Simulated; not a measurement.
**Frequency calculation of SnNH4F**

System: SnNH4F, SMILES [NH2][SnH2][F].
Method: PBE/def2-SVP, RKS, core potentials def2-SVP.

The geometry was optimised with PBE/def2-SVP. Figures and captions count atoms from 1; the log counts them from 0 in places.

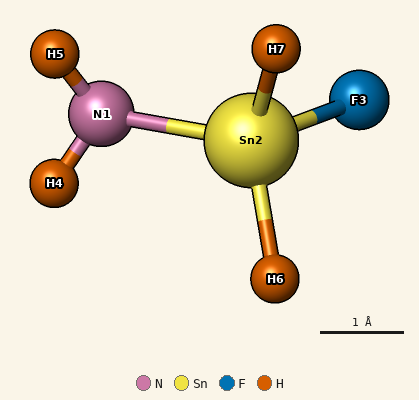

The structure as given in the input (ball-and-stick view, seen at a tilt; atoms are numbered from 1 in the order of the input). Sticks mark near contacts. Bond lengths as drawn: F–Sn 1.97 Å, H–N 1.03 Å, H–Sn 1.73 Å and N–Sn 2.04 Å.

**Input file**
```yaml
basis:
  gaussian:
    orbitals: def2-SVP
crystal:
  periodic: [false, false, false]
  atoms:
    - symbol: N
      position_ang: [-0.866609, 0.048093, -0.965897]
    - symbol: Sn
      position_ang: [0.497376, -0.074893, 0.548016]
    - symbol: F
      position_ang: [0.242585, -1.869201, 1.308528]
    - symbol: H
      position_ang: [-1.582916, 0.770435, -0.833540]
    - symbol: H
      position_ang: [-0.455367, 0.157023, -1.899391]
    - symbol: H
      position_ang: [0.109898, 0.994485, 1.845988]
    - symbol: H
      position_ang: [2.116333, -0.094041, -0.049504]
magnetization:
  spin_polarized: false
phonons:
  temperatures: {t_min: 298.15, t_max: 298.15, t_step: 1}
hamiltonian:
  xc: pbe
```

Run as:
```bash
dft run input.yaml --threads 1 --pin off --max-ram 3480MiB --events-out events.jsonl --progress --plain --runs-dir runs
```

**What the program printed**
```
Functional definition: PBE
  name "PBE"
  parameter kappa = 0.804
  parameter beta = 0.06672455060314922
  exchange = pbe_x(kappa = kappa, mu = beta*pi^2/3)
  correlation = pbe_c(beta = beta)
843 factors; their error is unknown
mean field evaluation 1: about -10085.4722 eV, gradient 7.2e1 eV
mean field evaluation 2: about -10008.3408 eV, gradient 1.7e2 eV
mean field evaluation 4: about -10095.3143 eV, gradient 1.3e1 eV
mean field evaluation 8: about -10095.6522 eV, gradient 4.2e-2 eV
mean field evaluation 16: about -10095.6222 eV, gradient 3.3e-5 eV
mean field -10095.62218519 eV, -371.0072722473 hartree, gradient 3.3e-5 eV, S^2 0.000000; 0 other end points of the search recorded, 0 dependent functions left out
the calculation of the forces begins
reference -10095.62222514 eV, -371.0072737152 hartree; 21, 21 occupied and 53, 53 virtual orbitals, 843 factors
these checks for a lower state are left out or cut short: stability, starts, cluster_reference, orbital_swaps, neighbouring_geometries, increment
843 factors; their error is unknown
mean field -10095.62206876 eV, -371.0072679686 hartree, gradient 1.1e-6 eV, S^2 0.000000; 0 other end points of the search recorded, 0 dependent functions left out
[... from here on the field's lines of each further geometry are left out, up to the last ...]
the calculation of the forces begins
reference -10095.62221676 eV, -371.0072734075 hartree; 21, 21 occupied and 53, 53 virtual orbitals, 843 factors
these checks for a lower state are left out or cut short: stability, starts, cluster_reference, orbital_swaps, neighbouring_geometries, increment
843 factors; their error is unknown
mean field -10095.62217812 eV, -371.0072719875 hartree, gradient 9.0e-7 eV, S^2 0.000000; 0 other end points of the search recorded, 0 dependent functions left out
the calculation of the forces begins
reference -10095.62221807 eV, -371.0072734554 hartree; 21, 21 occupied and 53, 53 virtual orbitals, 843 factors
Total energy: -10095.62222514 eV, -371.0072737152 hartree
Atom 0 at    -0.866609     0.048093    -0.965897 Å, force     0.000022    -0.000043    -0.000075 eV/Å
Atom 1 at     0.497376    -0.074893     0.548016 Å, force    -0.000452    -0.000286    -0.000016 eV/Å
Atom 2 at     0.242585    -1.869201     1.308528 Å, force    -0.000015     0.000100    -0.000097 eV/Å
Atom 3 at    -1.582916     0.770435    -0.833540 Å, force    -0.000076    -0.000008     0.000007 eV/Å
Atom 4 at    -0.455367     0.157023    -1.899391 Å, force     0.000028     0.000010     0.000120 eV/Å
Atom 5 at     0.109898     0.994485     1.845988 Å, force    -0.000134     0.000295     0.000325 eV/Å
Atom 6 at     2.116333    -0.094041    -0.049504 Å, force     0.000627    -0.000067    -0.000265 eV/Å
Dipole moment:     0.083825     0.714150    -0.321656 e Å
Vibrations: 105.82 182.22 373.17 376.80 534.39 594.48 606.90 636.74 644.65 823.36 1476.65 1851.66 1879.14 3451.95 3559.08 cm⁻¹, zero-point energy 1.059879 eV
```

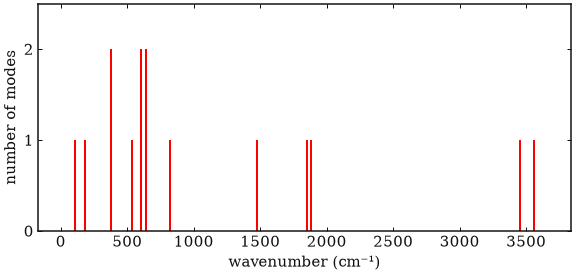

Harmonic vibrational wavenumbers from the force constants; neighbouring modes closer than 16 cm⁻¹ are counted in one stick. 15 modes from 106 to 3559 cm⁻¹, none imaginary.

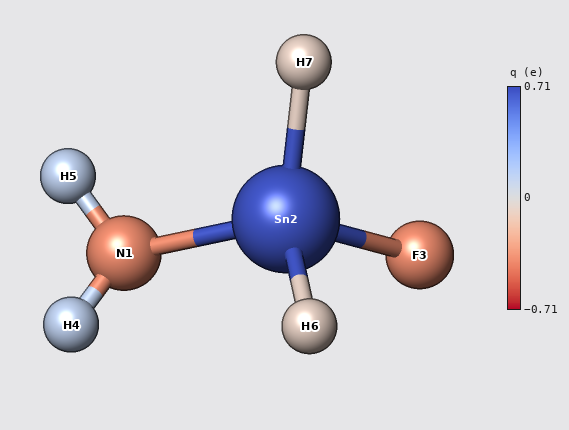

Mulliken charges, as the colour of each atom (ball-and-stick view, seen at a tilt; atoms are numbered from 1 in the order of the input; Mulliken charges depend strongly on the basis). By element: N −0.39, Sn +0.68, F −0.39 and H −0.08 to +0.13 e.

**Summary**

```json
{"quantity": "outcome", "value": "converged"}
{"quantity": "total energy", "value": "−371.007274 hartree"}
{"quantity": "basis functions", "value": "74"}
{"quantity": "largest force", "value": "0.001 eV/Å"}
{"quantity": "zero-point energy", "value": "0.038950 hartree"}
{"quantity": "dipole moment", "value": "3.78 D"}
{"quantity": "wavenumbers, lowest and highest", "value": "106 and 3559 cm⁻¹"}
{"quantity": "hardware", "value": "1 thread of Arm Neoverse V1, 24 GiB of memory available, shared host"}
{"quantity": "wall time", "value": "49 s"}
{"quantity": "peak memory", "value": "0.1 GiB"}
```
